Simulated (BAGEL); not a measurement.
**singlet BN2H3Cl+ at 5 levels**

We compute a comparison of 5 runs (HF/STO-3G, HF/6-31G*, HF/def2-SVPD, PBE0/def2-SVPD, RI-MP2/def2-SVPD) of singlet BN2H3Cl+. 

Program for the calculation: BAGEL 1.2.2.

5 further runs of the same task are left out: 4 that didn't finish, 1 set aside as unsound or not needed.

## Step 1: The molecule

BN2H3Cl+ has 7 atoms, charge +1, and is taken as a singlet. As SMILES of the parent species, `[NH]B(N)Cl`. Geometry: relaxed at GFN2-xTB. That shape belongs to the parent species and isn't relaxed for this state.

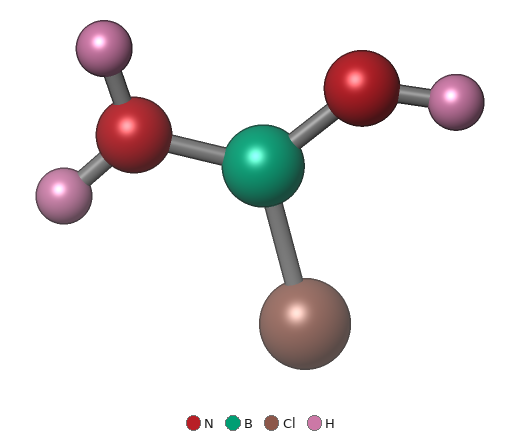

The structure, seen from a chosen angle (nitrogen red, boron teal, chlorine brown, hydrogen pink).

## Step 2: A single-point energy at HF/STO-3G (density fitting with qzvpp-jkfit) (run 1)

Contents of hf.json:

```json
{ "bagel": [

{
  "title": "molecule",
  "basis": "sto-3g",
  "df_basis": "qzvpp-jkfit",
  "angstrom": true,
  "geometry": [
    { "atom": "N", "xyz": [   -0.761470,    1.199050,   -0.324580 ] },
    { "atom": "B", "xyz": [   -0.237770,   -0.037740,   -0.144330 ] },
    { "atom": "N", "xyz": [    0.950690,   -0.351310,    0.525920 ] },
    { "atom": "Cl", "xyz": [   -1.185640,   -1.391920,   -0.847000 ] },
    { "atom": "H", "xyz": [   -1.593670,    1.510820,   -0.783140 ] },
    { "atom": "H", "xyz": [    1.528410,    0.357400,    0.940000 ] },
    { "atom": "H", "xyz": [    1.299460,   -1.286290,    0.633120 ] }
  ]
},
{
  "title": "hf",
  "charge": 1
},
{
  "title": "print",
  "file": "orbitals.molden",
  "orbitals": true
}

]}
```

Run with:

```sh
$ BAGEL_NUM_THREADS=1 BAGEL hf.json > hf.out
```

What it wrote:

```text
* using 1 threads per process

  ===============================================================
  ===============================================================

  *** Geometry ***

  { "atom" : "N", "xyz" : [     -1.438970,      2.265876,     -0.613367 ] },
  { "atom" : "B", "xyz" : [     -0.449320,     -0.071318,     -0.272744 ] },
  { "atom" : "N", "xyz" : [      1.796544,     -0.663880,      0.993845 ] },
  { "atom" : "Cl", "xyz" : [     -2.240535,     -2.630348,     -1.600598 ] },
  { "atom" : "H", "xyz" : [     -3.011600,      2.855036,     -1.479920 ] },
  { "atom" : "H", "xyz" : [      2.888276,      0.675388,      1.776343 ] },
  { "atom" : "H", "xyz" : [      2.455624,     -2.430736,      1.196423 ] },

  Number of auxiliary basis functions:      411

  Since a DF basis is specified, we compute 2- and 3-index integrals:
    o Being stored without compression. Storage requirement is 0.002 GB

  Number of basis functions:       27
  Number of electrons      :       39

    * METHOD: MOLECULE                             0.11

  *** RHF ***

  === Nuclear Repulsion ===
   136.4806665594

      * DIIS with orbital gradients will be used.

  === RHF iteration (sto-3g) ===
      0       -587.70481819          0.02318131           0.01
      1       -587.81344178          0.01554764           0.01
      2       -587.86216864          0.00319309           0.01
[... 16 lines of this table left out ...]
     19       -587.86817275          0.00000001           0.01
    * SCF iteration converged.

    * Permanent dipole moment:
           (   -0.924350,    -2.067876,    -0.764451) a.u.

    * METHOD: HF                                   0.28

    * METHOD: PRINT                                0.00

  ===============================================================
```

Wall time 0.52 s (1 thread of Arm Neoverse V1, shared host).

## Step 3: A single-point energy at HF/6-31G(d) (density fitting with qzvpp-jkfit, spherical functions) (run 2)

Contents of job.json:

```json
{ "bagel" : [

{
  "title" : "molecule",
  "basis" : "6-31gs.json",
  "df_basis" : "qzvpp-jkfit",
  "angstrom" : true,
  "geometry" : [
    { "atom" : "N", "xyz" : [      -0.761470,       1.199050,      -0.324580 ] },
    { "atom" : "B", "xyz" : [      -0.237770,      -0.037740,      -0.144330 ] },
    { "atom" : "N", "xyz" : [       0.950690,      -0.351310,       0.525920 ] },
    { "atom" : "Cl", "xyz" : [      -1.185640,      -1.391920,      -0.847000 ] },
    { "atom" : "H", "xyz" : [      -1.593670,       1.510820,      -0.783140 ] },
    { "atom" : "H", "xyz" : [       1.528410,       0.357400,       0.940000 ] },
    { "atom" : "H", "xyz" : [       1.299460,      -1.286290,       0.633120 ] }
  ]
},

{
  "title" : "hf",
  "charge" : 1
},

{
  "title" : "print",
  "file" : "orbitals.molden",
  "orbitals" : true
}

]}
```

The basis set 6-31G* is read from a file made from the Basis Set Exchange's data (not shown).

Run with:

```sh
$ BAGEL_NUM_THREADS=1 BAGEL job.json > job.out
```

What it wrote:

```text
* using 1 threads per process

  ===============================================================
  ===============================================================

  *** Geometry ***

  { "atom" : "N", "xyz" : [     -1.438970,      2.265876,     -0.613367 ] },
  { "atom" : "B", "xyz" : [     -0.449320,     -0.071318,     -0.272744 ] },
  { "atom" : "N", "xyz" : [      1.796544,     -0.663880,      0.993845 ] },
  { "atom" : "Cl", "xyz" : [     -2.240535,     -2.630348,     -1.600598 ] },
  { "atom" : "H", "xyz" : [     -3.011600,      2.855036,     -1.479920 ] },
  { "atom" : "H", "xyz" : [      2.888276,      0.675388,      1.776343 ] },
  { "atom" : "H", "xyz" : [      2.455624,     -2.430736,      1.196423 ] },

  Number of auxiliary basis functions:      411

  Since a DF basis is specified, we compute 2- and 3-index integrals:
    o Being stored without compression. Storage requirement is 0.014 GB

  Number of basis functions:       66
  Number of electrons      :       39

    * METHOD: MOLECULE                             0.15

  *** RHF ***

  === Nuclear Repulsion ===
   136.4806665594

      * DIIS with orbital gradients will be used.

  === RHF iteration (6-31gs.json) ===
      0       -594.22788900          0.02227786           0.03
      1       -594.35196138          0.01439073           0.03
      2       -594.41640297          0.00248985           0.03
[... 21 lines of this table left out ...]
     24       -594.42423448          0.00000001           0.03
    * SCF iteration converged.

    * Permanent dipole moment:
           (   -0.061980,    -1.821132,    -0.225483) a.u.

    * METHOD: HF                                   0.85

    * METHOD: PRINT                                0.01

  ===============================================================
```

Wall time 1.1 s (1 thread of Arm Neoverse V1, shared host).

Run 3 isn't shown in full; the table further down has it.

## Step 4: The energy at PBE0/def2-SVPD (density fitting with qzvpp-jkfit) (run 4)

Contents of input.json:

```json
{ "bagel": [

{
  "title": "molecule",
  "basis": "def2-svpd.json",
  "df_basis": "qzvpp-jkfit",
  "angstrom": true,
  "geometry": [
    { "atom": "N", "xyz": [      -0.761470,       1.199050,      -0.324580 ] },
    { "atom": "B", "xyz": [      -0.237770,      -0.037740,      -0.144330 ] },
    { "atom": "N", "xyz": [       0.950690,      -0.351310,       0.525920 ] },
    { "atom": "Cl", "xyz": [      -1.185640,      -1.391920,      -0.847000 ] },
    { "atom": "H", "xyz": [      -1.593670,       1.510820,      -0.783140 ] },
    { "atom": "H", "xyz": [       1.528410,       0.357400,       0.940000 ] },
    { "atom": "H", "xyz": [       1.299460,      -1.286290,       0.633120 ] }
  ]
},

{ "title": "ks", "xc_func": "pbe0", "charge": 1 },

{ "title": "print", "file": "orbitals.molden", "orbitals": true }

]}
```

The basis set def2-SVPD is read from a file made from the Basis Set Exchange's data (not shown).

Run with:

```sh
$ BAGEL_NUM_THREADS=1 BAGEL input.json > input.out
```

What it wrote:

```text
* using 1 threads per process

  ===============================================================
  ===============================================================

  *** Geometry ***

[... 20 lines left out ...]
    * Removing 12650 points whose weight is below 1.00e-10
[... 2 lines left out ...]
  === Nuclear Repulsion ===
   136.4806665594

       - DIIS with orbital gradients will be used.

  === KS iteration (pbe0 / def2-svpd.json) ===
      0       -546.14817702          0.09254220           0.34
      1       -449.90534622          0.17017909           0.33
      2       -513.61159052          0.07672337           0.33
[... 69 lines of this table left out ...]
     72       -595.45254061          0.00000001           0.34
    * SCF iteration converged.

    * Permanent dipole moment:
           (   -0.959217,    -0.813971,    -0.457715) a.u.

    * METHOD: KS                                  25.78

    * METHOD: PRINT                                0.03

  ===============================================================
```

Run time: 26 s. Hardware: 1 thread of Arm Neoverse V1, shared host; peak memory 0.47 GiB.

## Step 5: The energy at RI-MP2/def2-SVPD (density fitting with qzvpp-jkfit) (run 5)

Contents of mp2.json:

```json
{ "bagel": [

{
  "title": "molecule",
  "basis": "def2-svpd.json",
  "df_basis": "qzvpp-jkfit",
  "angstrom": "true",
  "geometry": [
    { "atom": "N", "xyz": [      -0.761470,       1.199050,      -0.324580 ] },
    { "atom": "B", "xyz": [      -0.237770,      -0.037740,      -0.144330 ] },
    { "atom": "N", "xyz": [       0.950690,      -0.351310,       0.525920 ] },
    { "atom": "Cl", "xyz": [      -1.185640,      -1.391920,      -0.847000 ] },
    { "atom": "H", "xyz": [      -1.593670,       1.510820,      -0.783140 ] },
    { "atom": "H", "xyz": [       1.528410,       0.357400,       0.940000 ] },
    { "atom": "H", "xyz": [       1.299460,      -1.286290,       0.633120 ] }
  ]
},

{ "title": "hf", "charge": 1 },

{ "title": "mp2", "charge": 1, "ncore": 8 }

]}
```

The basis set def2-SVPD is read from a file made from the Basis Set Exchange's data (not shown).

Run with:

```sh
$ BAGEL_NUM_THREADS=1 BAGEL mp2.json > mp2.out
```

What it wrote:

```text
* using 1 threads per process

  ===============================================================
  ===============================================================

  *** Geometry ***

[... 31 lines left out ...]
    * SCF iteration converged.
[... 1 line left out ...]
    * Permanent dipole moment:
[... 2 lines left out ...]
    * METHOD: HF                                   1.98

  *** RHF ***

  === Nuclear Repulsion ===
   136.4806665594

      * DIIS with orbital gradients will be used.

  === RHF iteration (def2-svpd.json) ===
      0       -594.21842351          0.00000001           0.06
    * SCF iteration converged.

    * Permanent dipole moment:
           (   -0.059077,    -1.748207,    -0.216273) a.u.

  === DF-MP2 calculation ===

    * freezing 8 orbitals
    * 3-index integral transformation done
    * assembly done

      MP2 correlation energy:   -0.5501849915      0.04

      MP2 total energy:       -594.7686085059

    * METHOD: MP2                                  0.17

  ===============================================================
```

Run time: 2.5 s. Hardware: 1 thread of Arm Neoverse V1, shared host; peak memory 0.13 GiB.

## Step 6: Overview of the runs

```tsv
run	level	frozen core orbitals	energy (Eh)	HOMO energy (eV)	LUMO energy (eV)	HOMO–LUMO gap (eV)	wall time
1	HF/STO-3G (density fitting with qzvpp-jkfit)	–	-587.868173	-15.75	-7.97	7.79	0.52 s
2	HF/6-31G* (density fitting with qzvpp-jkfit, spherical functions)	–	-594.424234	-17.06	-9.59	7.46	1.1 s
3	HF/def2-SVPD (density fitting with qzvpp-jkfit)	–	-594.218424	-17.20	-9.69	7.51	2.3 s
4	PBE0/def2-SVPD (density fitting with qzvpp-jkfit)	–	-595.452541	-14.67	-13.03	1.64	26 s
5	RI-MP2/def2-SVPD (density fitting with qzvpp-jkfit)	8	-594.768609	–	–	–	2.5 s
```

## Step 7: Results

| quantity | value |
| --- | --- |
| run 5: total energy | -594.76861 Eh |
| run 5: correlation energy (8 core orbitals frozen) | -550.2 mEh |

In words: Over runs 1, 2, 3, 4 the HOMO–LUMO gap runs from 1.64 eV (PBE0/def2-SVPD) to 7.79 eV (HF/STO-3G). The two ends differ in method and basis. In run 1 the basis is minimal, so the values are rough. All runs together took 33 s, the longest 26 s.
